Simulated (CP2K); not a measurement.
# CH2FNOSi (SMILES O=C=N[SiH2]F): rSCAN/pob-DZVP-rev2 (lebedev grid 110, ngrids 4, radial grid 100)

What is the energy change on altering one bond length of CH2FNOSi at rSCAN/pob-DZVP-rev2 (lebedev grid 110, ngrids 4, radial grid 100)? 

The results are computed with CP2K 2026.2.

2 further runs of the same task are left out: 2 set aside as unsound or not needed.

### Step 1. The structure to begin with

CH2FNOSi: 7 atoms, total charge 0, spin state singlet. SMILES: `O=C=N[SiH2]F`. Geometry: relaxed at PBE0-D4/def2-TZVP. This is one conformer, not always the lowest.

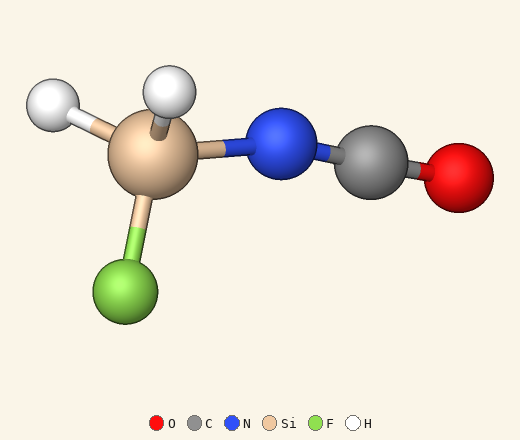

Viewed from a chosen angle; oxygen red, carbon grey, nitrogen blue, silicon light orange, fluorine green, hydrogen white.

### Step 2. Energy and one-electron properties at rSCAN/pob-DZVP-rev2 (lebedev grid 110, ngrids 4, radial grid 100)

qs.inp

```
&GLOBAL
  PROJECT_NAME qs
  RUN_TYPE ENERGY_FORCE
  PRINT_LEVEL MEDIUM
&END GLOBAL

&FORCE_EVAL
  METHOD Quickstep
  &DFT
    BASIS_SET_FILE_NAME BASIS_pob
    POTENTIAL_FILE_NAME POTENTIAL
    &QS
      METHOD GAPW
      EPS_DEFAULT 1.0E-10
    &END QS
    &MGRID
      CUTOFF 250
      REL_CUTOFF 50
      NGRIDS 4
    &END MGRID
    &POISSON
      PERIODIC XYZ
      POISSON_SOLVER PERIODIC
    &END POISSON
    &SCF
      SCF_GUESS ATOMIC
      EPS_SCF 1.0E-06
      MAX_SCF 40
      &OT
        MINIMIZER DIIS
        PRECONDITIONER FULL_ALL
      &END OT
      &OUTER_SCF
        EPS_SCF 1.0E-06
        MAX_SCF 6
      &END OUTER_SCF
    &END SCF
    &XC
      &XC_FUNCTIONAL
        &MGGA_X_RSCAN
        &END MGGA_X_RSCAN
        &MGGA_C_RSCAN
        &END MGGA_C_RSCAN
      &END XC_FUNCTIONAL
    &END XC
    &LOCALIZE
      METHOD JACOBI
      OPERATOR BERRY
      EPS_LOCALIZATION 1.0E-5
      &PRINT
        &WANNIER_CENTERS
          IONS+CENTERS T
          FILENAME =centres.xyz
        &END WANNIER_CENTERS
        &WANNIER_SPREADS
          FILENAME =spreads.txt
        &END WANNIER_SPREADS
      &END PRINT
    &END LOCALIZE
    &PRINT
      &MO_CUBES
        NLUMO 3
        NHOMO -1
        WRITE_CUBE F
      &END MO_CUBES
      &LOWDIN ON
      &END LOWDIN
      &HIRSHFELD OFF
      &END HIRSHFELD
      &MO_MOLDEN ON
        NDIGITS 8
        NLUMO 3
      &END MO_MOLDEN
      &KINETIC_ENERGY ON
      &END KINETIC_ENERGY
    &END PRINT
  &END DFT
  &SUBSYS
    &CELL
      ABC 11.2 13.6 11.5
      PERIODIC XYZ
    &END CELL
    &COORD
      O      4.483450     4.510500     5.051100
      C      4.750350     5.601600     5.347000
      N      5.038250     6.712300     5.679200
      Si     5.269350     8.386800     5.792000
      F      4.637050     9.089500     4.512100
      H      4.566950     8.888800     6.987900
      H      6.716550     8.672100     5.806800
    &END COORD
    &KIND O
      BASIS_SET pob-DZVP-rev2
      POTENTIAL ALL
      LEBEDEV_GRID 110
      RADIAL_GRID 100
    &END KIND
    &KIND C
      BASIS_SET pob-DZVP-rev2
      POTENTIAL ALL
      LEBEDEV_GRID 110
      RADIAL_GRID 100
    &END KIND
    &KIND N
      BASIS_SET pob-DZVP-rev2
      POTENTIAL ALL
      LEBEDEV_GRID 110
      RADIAL_GRID 100
    &END KIND
    &KIND Si
      BASIS_SET pob-DZVP-rev2
      POTENTIAL ALL
      LEBEDEV_GRID 110
      RADIAL_GRID 100
    &END KIND
    &KIND F
      BASIS_SET pob-DZVP-rev2
      POTENTIAL ALL
      LEBEDEV_GRID 110
      RADIAL_GRID 100
    &END KIND
    &KIND H
      BASIS_SET pob-DZVP-rev2
      POTENTIAL ALL
      LEBEDEV_GRID 110
      RADIAL_GRID 100
    &END KIND
  &END SUBSYS
  &PRINT
    &FORCES ON
    &END FORCES
  &END PRINT
&END FORCE_EVAL
```

Run with:

```sh
$ OMP_NUM_THREADS=1 cp2k.psmp -i qs.inp -o qs.out
```

What it wrote:

```text
CP2K| version string:                                       CP2K version 2026.2
[...]
 GLOBAL| Method name                                                        CP2K
[...]
 GLOBAL| Run type                                                   ENERGY_FORCE
[...]
 DFT| Spin restricted Kohn-Sham (RKS) calculation                            RKS
 DFT| Multiplicity                                                             1
[...]
 DFT| Charge                                                                   0
[...]
 FUNCTIONAL| MGGA_X_RSCAN:
[...]
 FUNCTIONAL| MGGA_C_RSCAN:
[...]
 QS| Method:                                                                GAPW
[...]
 QS| Density cutoff [a.u.]:                                                125.0
[...]
 QS| Relative density cutoff [a.u.]:                                        25.0
[...]
                             - Atoms:                                          7
[...]
                             - Spherical basis functions:                     84
[...]
 Number of electrons:                                                         46
[...]
     1 OT DIIS     0.15E+00    1.4     0.40101455      -521.5939112305 -5.22E+02
[...]
     9 OT DIIS     0.15E+00    1.5     0.00000076      -558.3956297112 -4.12E-10
  *** SCF run converged in     9 steps ***
[...]
  Overlap energy of the core charge distribution:               0.00001816506932
  Self energy of the core charge distribution:               -382.86718843736884
  Core Hamiltonian energy:                                   -186.09107514922670
  Hartree energy:                                              95.46922166675230
  Exchange-correlation energy:                                -16.37420726266878
[...]
 WARNING : did not converge in ot_eigensolver
 number of iterations          299  exceeded maximum
 current gradient / target gradient   2.6129907763265747E-005  /    1.0000000000000001E-005
[...]
 WARNING : did not converge in ot_eigensolver
 number of iterations          299  exceeded maximum
 current gradient / target gradient   2.6129627673616042E-005  /    1.0000000000000001E-005
[...]
 HOMO - LUMO gap [eV] :    7.134439
 ENERGY| Total FORCE_EVAL ( QS ) energy [hartree]           -558.395629711345464
 FORCES| Atomic forces [hartree/bohr]
 FORCES|   Atom     x               y               z               |f|
 FORCES|      1 -8.70982649E-03 -4.24789782E-02 -1.21164949E-02   4.50237062E-02
 FORCES|      2  3.95048178E-03  1.55157776E-02  4.17300151E-03   1.65456823E-02
 FORCES|      3  6.74673356E-03  2.62491747E-02  7.51910538E-03   2.81260472E-02
 FORCES|      4  8.80085902E-03 -1.15003414E-02  1.92113704E-02   2.40580491E-02
 FORCES|      5 -1.05936649E-02  1.22552122E-02 -2.09806083E-02   2.65066385E-02
 FORCES|      6  5.02141808E-04  4.27532868E-04  8.97797412E-04   1.11398875E-03
 FORCES|      7  5.02827819E-04  4.09577708E-04  8.61838652E-04   1.07858962E-03
 FORCES| Sum     1.19955262E-03  8.77955503E-04 -4.33989815E-04
 FORCES| Total atomic force                                       1.54857338E-03
[...]
```

It also wrote centres.xyz:

```text
30
 Particles+Wannier centers. Iteration:1_0
  O         4.4834500000        4.5105000000        5.0511000000
  C         4.7503500000        5.6016000000        5.3470000000
  N         5.0382500000        6.7123000000        5.6792000000
 Si         5.2693500000       -5.2132000000       -5.7080000000
  F         4.6370500000       -4.5105000000        4.5121000000
  H         4.5669500000       -4.7112000000       -4.5121000000
  H        -4.4834500000       -4.9279000000       -5.6932000000
  X         5.2012244319       -5.2851800318        5.6873975546
  X         4.6371151797       -4.5105742581        4.5122141825
  X         4.4835392532        4.5108717888        5.0511991138
  X         5.0381817013        6.7121192850        5.6791038448
  X         4.7503432307        5.6015548833        5.3469958099
  X         5.2349470933       -5.0736535717       -5.7152995379
  X         5.2693454489       -5.2132065045       -5.7080059131
  X         5.2300333814       -5.2655914672       -5.5801046899
  X         5.4112668770       -5.2282571220       -5.7241385188
  X         4.7126695511       -4.5514730120        4.2750517773
  X         4.8205367897        4.7782357428        5.0693412481
  X         5.1108813192        6.3288590211       -5.6612917382
  X         5.1200583048       -6.4056506583        5.7417701314
  X         4.8093734464       -4.7495165786        4.7272977564
  X         4.4161668013        4.2427192637        4.9772235718
  X         4.4833738830        4.7765713084        5.3937004990
  X         4.3870572164        4.9283157568        4.9545716251
  X         4.7268896787       -4.8234515441       -4.7755720338
  X         4.3872551432       -4.5623754016        4.5886622347
  X         4.7307360554       -4.2835646363        4.6463838594
  X        -4.8051322142       -4.9917092403       -5.6905053141
  X         5.1016314143        6.4283083261        5.3160115659
  X         4.6554142732        6.4638573120        5.6021885100
```

It also wrote spreads.txt:

```text
23
1_0
     1      0.28943829      0.28835864
     2      0.04562023      0.04559347
     3      0.05647799      0.05643717
     4      0.07437819      0.07430774
     5      0.10076381      0.10063494
     6      0.28898825      0.28794623
     7      0.01957085      0.01956592
     8      0.28938277      0.28828273
     9      0.28980324      0.28865598
    10      1.47859771      1.44709352
    11      2.12062935      2.06294281
    12      2.82039828      2.72183907
    13      2.22089619      2.16011877
    14      1.57729187      1.54624751
    15      1.62603002      1.59315003
    16      2.11600856      2.05946053
    17      2.10032430      2.04554835
    18      3.16415828      3.03860287
    19      1.50831131      1.47601045
    20      1.52596615      1.49721992
    21      3.17126537      3.04341108
    22      2.69121424      2.60145690
    23      2.71659391      2.62213312
 Total    32.2921091205   31.3650177249
```

Wall time 83 s (1 thread of Arm Neoverse V1, shared host); peak memory 0.78 GiB.

Atomic charges (e):

```
atom  Mulliken  Löwdin
  O1    -0.139  +0.003
  C2    +0.312  -0.043
  N3    -0.413  -0.114
 Si4    +0.489  +0.735
  F5    -0.394  -0.194
  H6    +0.072  -0.194
  H7    +0.072  -0.194
```

### Step 3. The distorted shape at the same level

molecule.inp

```
&GLOBAL
 PROJECT_NAME molecule
 RUN_TYPE ENERGY_FORCE
 PRINT_LEVEL MEDIUM
&END
&FORCE_EVAL
 METHOD Quickstep
 &DFT
  BASIS_SET_FILE_NAME BASIS_pob
  POTENTIAL_FILE_NAME POTENTIAL
  &QS
   METHOD GAPW
   EPS_DEFAULT 1.0E-10
  &END
  &MGRID
   CUTOFF 250
   REL_CUTOFF 50
   NGRIDS 4
  &END
  &POISSON
   PERIODIC XYZ
   POISSON_SOLVER PERIODIC
  &END
  &SCF
   SCF_GUESS ATOMIC
   EPS_SCF 1.0E-06
   MAX_SCF 40
   &OT
    MINIMIZER DIIS
    PRECONDITIONER FULL_ALL
   &END
   &OUTER_SCF
    EPS_SCF 1.0E-06
    MAX_SCF 6
   &END
  &END
  &XC
   &XC_FUNCTIONAL
    &MGGA_X_RSCAN
    &END
    &MGGA_C_RSCAN
    &END
   &END
  &END
  &LOCALIZE
   METHOD JACOBI
   OPERATOR BERRY
   EPS_LOCALIZATION 1.0E-5
   &PRINT
    &WANNIER_CENTERS
     IONS+CENTERS T
     FILENAME =centres.xyz
    &END
    &WANNIER_SPREADS
     FILENAME =spreads.txt
    &END
   &END
  &END
  &PRINT
   &MO_CUBES
    NLUMO 3
    NHOMO -1
    WRITE_CUBE F
   &END
   &LOWDIN ON
   &END
   &HIRSHFELD OFF
   &END
   &MO_MOLDEN ON
    NDIGITS 8
    NLUMO 3
   &END
   &KINETIC_ENERGY ON
   &END
  &END
 &END
 &SUBSYS
  &CELL
   ABC 11.1 13.6 11.5
   PERIODIC XYZ
  &END
  &COORD
   O      4.505818     4.510500     5.051100
   C      4.772718     5.601600     5.347000
   N      5.060618     6.712300     5.679200
   Si     5.291718     8.386800     5.792000
   F      4.659418     9.089500     4.512100
   H      4.589318     8.888800     6.987900
   H      6.594182     8.643567     5.805320
  &END
  &KIND O
   BASIS_SET pob-DZVP-rev2
   POTENTIAL ALL
   LEBEDEV_GRID 110
   RADIAL_GRID 100
  &END
  &KIND C
   BASIS_SET pob-DZVP-rev2
   POTENTIAL ALL
   LEBEDEV_GRID 110
   RADIAL_GRID 100
  &END
  &KIND N
   BASIS_SET pob-DZVP-rev2
   POTENTIAL ALL
   LEBEDEV_GRID 110
   RADIAL_GRID 100
  &END
  &KIND Si
   BASIS_SET pob-DZVP-rev2
   POTENTIAL ALL
   LEBEDEV_GRID 110
   RADIAL_GRID 100
  &END
  &KIND F
   BASIS_SET pob-DZVP-rev2
   POTENTIAL ALL
   LEBEDEV_GRID 110
   RADIAL_GRID 100
  &END
  &KIND H
   BASIS_SET pob-DZVP-rev2
   POTENTIAL ALL
   LEBEDEV_GRID 110
   RADIAL_GRID 100
  &END
 &END
 &PRINT
  &FORCES ON
  &END
 &END
&END
```

Run with:

```sh
$ OMP_NUM_THREADS=1 cp2k.psmp molecule.inp > molecule.out
```

What it wrote:

```text
CP2K| version string:                                       CP2K version 2026.2
[...]
 GLOBAL| Method name                                                        CP2K
[...]
 GLOBAL| Run type                                                   ENERGY_FORCE
[...]
 DFT| Spin restricted Kohn-Sham (RKS) calculation                            RKS
 DFT| Multiplicity                                                             1
[...]
 DFT| Charge                                                                   0
[...]
 FUNCTIONAL| MGGA_X_RSCAN:
[...]
 FUNCTIONAL| MGGA_C_RSCAN:
[...]
 QS| Method:                                                                GAPW
[...]
 QS| Density cutoff [a.u.]:                                                125.0
[...]
 QS| Relative density cutoff [a.u.]:                                        25.0
[...]
                             - Atoms:                                          7
[...]
                             - Spherical basis functions:                     84
[...]
 Number of electrons:                                                         46
[...]
     1 OT DIIS     0.15E+00    1.3     0.39724784      -522.4894236219 -5.22E+02
[...]
     8 OT DIIS     0.15E+00    1.5     0.00000089      -558.3858483967 -1.28E-09
  *** SCF run converged in     8 steps ***
[...]
  Overlap energy of the core charge distribution:               0.00001929353117
  Self energy of the core charge distribution:               -382.86718843736884
  Core Hamiltonian energy:                                   -185.99063508739118
  Hartree energy:                                              95.38957138369879
  Exchange-correlation energy:                                -16.40970196982849
[...]
 WARNING : did not converge in ot_eigensolver
 number of iterations          299  exceeded maximum
 current gradient / target gradient   2.1346066274601741E-005  /    1.0000000000000001E-005
[...]
 WARNING : did not converge in ot_eigensolver
 number of iterations          299  exceeded maximum
 current gradient / target gradient   2.1345956306798188E-005  /    1.0000000000000001E-005
[...]
 HOMO - LUMO gap [eV] :    7.162602
 ENERGY| Total FORCE_EVAL ( QS ) energy [hartree]           -558.385848396823462
 FORCES| Atomic forces [hartree/bohr]
 FORCES|   Atom     x               y               z               |f|
 FORCES|      1 -1.17288071E-02 -4.30251235E-02 -1.23769777E-02   4.62808356E-02
 FORCES|      2  3.61108628E-03  1.61327698E-02  4.27763347E-03   1.70764268E-02
 FORCES|      3  5.59775606E-03  2.46907974E-02  6.98408201E-03   2.62630492E-02
 FORCES|      4 -6.45144664E-02 -2.53870914E-02  1.85163798E-02   7.17598572E-02
 FORCES|      5 -1.07192394E-02  1.25630225E-02 -2.14846639E-02   2.70983839E-02
 FORCES|      6 -1.38255267E-04  2.83604775E-04  1.10404976E-03   1.14824738E-03
 FORCES|      7  7.62257706E-02  1.53389775E-02  1.77697785E-03   7.77740958E-02
 FORCES| Sum    -1.66615525E-03  5.96957097E-04 -1.20251874E-03
 FORCES| Total atomic force                                       2.13973886E-03
[...]
```

It took 81 s on 1 thread of Arm Neoverse V1, shared host; peak memory 0.78 GiB.

Atomic charges (e):

```
atom  Mulliken  Löwdin
  O1    -0.140  +0.002
  C2    +0.310  -0.044
  N3    -0.412  -0.108
 Si4    +0.379  +0.734
  F5    -0.395  -0.191
  H6    +0.069  -0.191
  H7    +0.189  -0.202
```

### Step 4. Results

Level: rSCAN/pob-DZVP-rev2 (lebedev grid 110, ngrids 4, radial grid 100).

```
                                                          quantity          value
                                         first shape: total energy  -558.39563 Eh
                             first shape: largest force on an atom     2.315 eV/Å
                                     distorted shape: total energy  -558.38585 Eh
                         distorted shape: largest force on an atom     3.999 eV/Å
energy change with the Si4–H7 bond shortened from 1.475 to 1.328 Å       0.266 eV
```

In words: With the Si4–H7 bond shortened from 1.475 to 1.328 Å the energy rises by 0.27 eV (25.7 kJ/mol). The first shape isn't relaxed at this level, so the change isn't measured from a minimum. The largest force (first shape) is 2.32 eV/Å: the shape isn't a stationary point for this species at this level.
